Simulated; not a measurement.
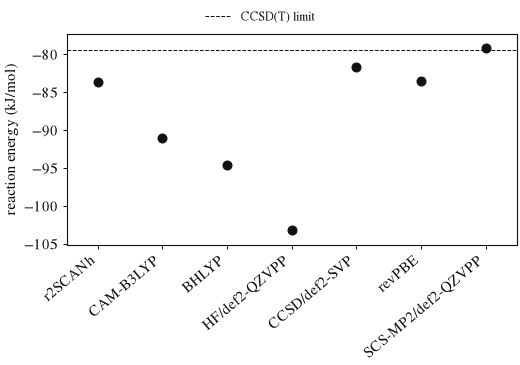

Electronic reaction energy of C₂H₇AlSi (C[CH]1[AlH][SiH2]1) + H₂ ([H][H]) → CH₅AlSi ([CH2]1[AlH][SiH2]1) + CH₄ (C) (SMILES in brackets) at several levels (functionals in def2-TZVPP unless a basis is named), isolated molecules at PBE0-D4 triple-zeta geometries, minima by their frequencies, no zero-point or thermal terms. The line is frozen-core CCSD(T) at the basis limit (MP2 extrapolated from triple and quadruple zeta, plus CCSD(T) less MP2 in a smaller set). The distance of CCSD/def2-SVP and SCS-MP2/def2-QZVPP to the limit includes basis error.

Question: What do zero-point energy and temperature add?

Answer: Zero-point change 15.0 kJ/mol; at 298.15 K and 1 bar the CCSD(T) limit plus thermal terms gives an enthalpy of reaction of −66.3 and a free energy of −74.5 kJ/mol (harmonic PBE0-D4 modes, ideal gas).

Question: Give the values.

Answer:
| level | kJ/mol | less CCSD(T) limit |
| --- | --- | --- |
| r2SCANh | −83.7 | −4.3 |
| CAM-B3LYP | −91.0 | −11.6 |
| BHLYP | −94.7 | −15.2 |
| HF/def2-QZVPP | −103.2 | −23.8 |
| CCSD/def2-SVP | −81.8 | −2.3 |
| revPBE | −83.6 | −4.2 |
| SCS-MP2/def2-QZVPP | −79.2 | 0.2 |
| CCSD(T) limit | −79.5 | 0.0 |
